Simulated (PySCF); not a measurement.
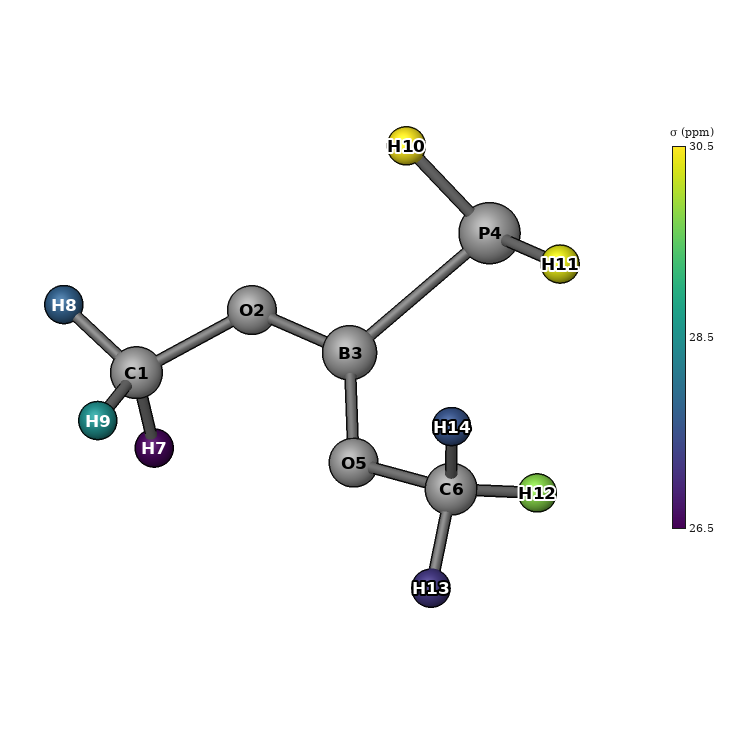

Atoms are coloured by their isotropic NMR shieldings (H only, the others grey). Geometry: a frame of a GFN2-xTB molecular-dynamics simulation, not a minimum. Properties computed with GIAO PBE0/pcSseg-1 NMR shielding, non-relativistic, gas phase (PySCF 2.14.0).

> Which H atom is the most shielded (lowest chemical shift)?

H10 (30.46 ppm).

> Which H atom is the least shielded (highest chemical shift)?

H7 (26.58 ppm).

> How wide is the range of H shifts?

3.88 ppm.

List the isotropic NMR shieldings of the H atoms.

```tsv
atom	σ (ppm)
H7	26.58
H8	27.75
H9	28.49
H10	30.46
H11	30.33
H12	29.77
H13	27.16
H14	27.55
```

The PBE0/pcSseg-1 NMR shielding run behind this (14 atoms in its input) took 43 s of wall time on one thread (processor not recorded).
